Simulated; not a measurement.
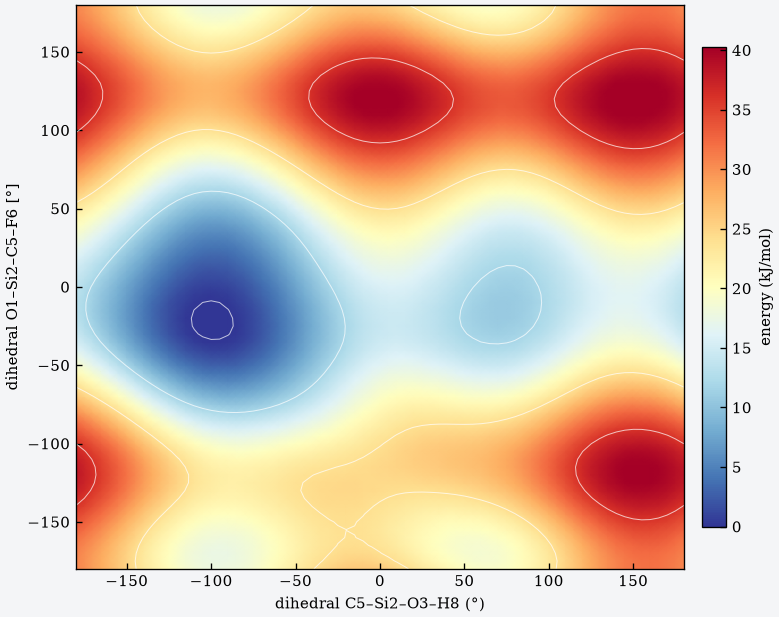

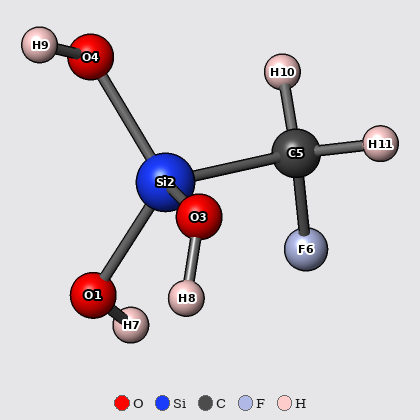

Energy landscape of CH₅FO₃Si, SMILES O[Si](O)(O)CF. First axis: dihedral C5–Si2–O3–H8. Second axis: dihedral O1–Si2–C5–F6. Nothing is relaxed (all other coordinates rigid). Grid: 15 × 15 points. Energies are in kJ/mol, from the lowest grid point. Theory: RKS B3LYP-D4/def2-SVP.

Drawn: a smooth colour map with a few white contour lines. Between grid points the surface is interpolated. The second picture is the structure at the lowest point.

**Describe this landscape.**

The lowest grid point is at dihedral C5–Si2–O3–H8 = −108°, dihedral O1–Si2–C5–F6 = −12°. Higher local minima lie near dihedral C5–Si2–O3–H8 = 84°, dihedral O1–Si2–C5–F6 = −12° (11.0 kJ/mol above the lowest at that grid point); dihedral C5–Si2–O3–H8 = −84°, dihedral O1–Si2–C5–F6 = −180° (18.2 kJ/mol above the lowest at that grid point); dihedral C5–Si2–O3–H8 = 60°, dihedral O1–Si2–C5–F6 = −180° (19.5 kJ/mol above the lowest at that grid point). The highest grid point, dihedral C5–Si2–O3–H8 = 156°, dihedral O1–Si2–C5–F6 = 108°, lies 40.3 kJ/mol above the lowest. On the interpolated surface the easiest way out of the lowest well to the well at about dihedral C5–Si2–O3–H8 = 75°, dihedral O1–Si2–C5–F6 = −15° passes a barrier of about 15 kJ/mol, counted from the interpolated bottom of the well. Round the minimum the two coordinates are weakly coupled (coupling 0.09 in units of the two stiffnesses). At the lowest point F6···H7 is 2.23 Å, a hydrogen-bond distance.

The input of one point:

```yaml
crystal:
  periodic: [false, false, false]
  atoms:
    - { symbol: O, position_ang: [-1.33404, -1.093062, -0.328805] }
    - { symbol: Si, position_ang: [-0.2197, -0.117092, 0.41721] }
    - { symbol: O, position_ang: [0.690146, -1.050705, 1.444339] }
    - { symbol: O, position_ang: [-0.863479, 1.106473, 1.319779] }
    - { symbol: C, position_ang: [0.740403, 0.731639, -0.974793] }
    - { symbol: F, position_ang: [0.418129, 0.083006, -2.179509] }
    - { symbol: H, position_ang: [-1.273155, -1.062894, -1.293892] }
    - { symbol: H, position_ang: [0.573409, -2.004132, 1.356154] }
    - { symbol: H, position_ang: [-1.097926, 0.897164, 2.231843] }
    - { symbol: H, position_ang: [0.450964, 1.793759, -1.0608] }
    - { symbol: H, position_ang: [1.834314, 0.692655, -0.834872] }
basis:
  gaussian: { orbitals: def2-SVP }
hamiltonian:
  xc: { name: B3LYP }
  dispersion: d4
output:
  forces: true
```

Time for the 225 points that were run: 30 min on 1 thread of Intel(R) Xeon(R) Platinum 8259CL CPU @ 2.50GHz (Skylake/Cascade Lake), with other jobs on the host.
